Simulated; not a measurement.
Input

```
crystal:
  lattice:
    - [0.0, 2.9719023268, 2.9719023268]
    - [2.9719023268, 0.0, 2.9719023268]
    - [2.9719023268, 2.9719023268, 0.0]
  atoms:
    - { symbol: Zr, position: [0.0, 0.0, 0.0] }
    - { symbol: O, position: [0.75, 0.75, 0.75] }
    - { symbol: O, position: [0.3742394562, 0.3742394562, 0.8772816314] }
    - { symbol: O, position: [0.3742394562, 0.8772816314, 0.3742394562] }
    - { symbol: O, position: [0.3742394562, 0.3742394562, 0.3742394562] }
    - { symbol: O, position: [0.8772816314, 0.3742394562, 0.3742394562] }
basis:
  ecutwfc: 420
kpoints:
  mp_grid: { grid: [12, 12, 12] }
  band_path:
    path:
      - [[0.0, 0.0, 0.0], [-0.5, -0.5, 0.0], [-0.375, -0.375, 0.25]]
      - [[-0.375, 0.0, 0.375], [0.0, 0.0, 0.0], [0.0, 0.0, 0.5], [-0.5, -0.25, 0.25], [-0.5, -0.5, 0.0]]
    npoints: 14
hamiltonian:
  xc: pbe
scf:
  occupations: { method: gaussian, width: 0.1 }
  n_extra_bands: 15
output:
  forces: true
  stress: true
  eigenvalues: true
  populations: true
  dos: { projected: true, de: 0.02, nscf_kmesh: { grid: [15, 15, 15] } }
  bader: true
  write_density: true
  write_potential: true
  elf: true
  volumetric_format: npy
```

Launched as:

```sh
dft run input.yaml --threads 1 --pin off --max-ram 2560MiB --backend cpu --events-out ev --progress --plain --runs-dir out
```

Below, planes, directions and counts refer to the conventional cell (a = 5.94 Å, b = 5.94 Å, c = 5.94 Å, α = 90.00°, β = 90.00°, γ = 90.00°).

Space group F-43m; a structure generated by program, which may or may not match a known phase.

Computed with an electronic-structure code, DFT PBE, scalar-relativistic, plane waves, PAW.

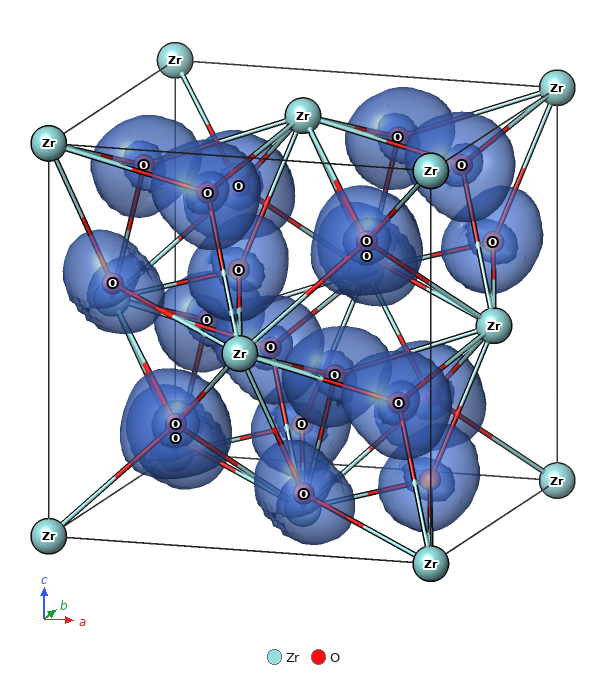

ZrO$_{5}$. Isosurface of the electron localisation function at 0.7 (blue), seen slightly off an axis. Only the valence region is drawn (cores and ρ < 0.01 e/Å³ removed). Sticks mark near contacts.

### Where are the electrons localised?

The surface consists of 20 regions wrapped around O (the valence shell of each), counted in one cell of 24 atoms. Regions shared between cells count once.

Values along some short contacts:
Zr–O (2.46 Å): the ELF is about 0.10 at the midpoint: no shared electron pair shows on this line. Zr–O (2.57 Å): the ELF is about 0.15 at the midpoint (no shared electron pair shows on this line).

Time and hardware: the PBE single point behind this (6 atoms in its input) took 68 s of wall time on one thread of Arm Neoverse V1, with a peak memory of 0.41 GiB. The host was shared with other jobs. The program was a development build.
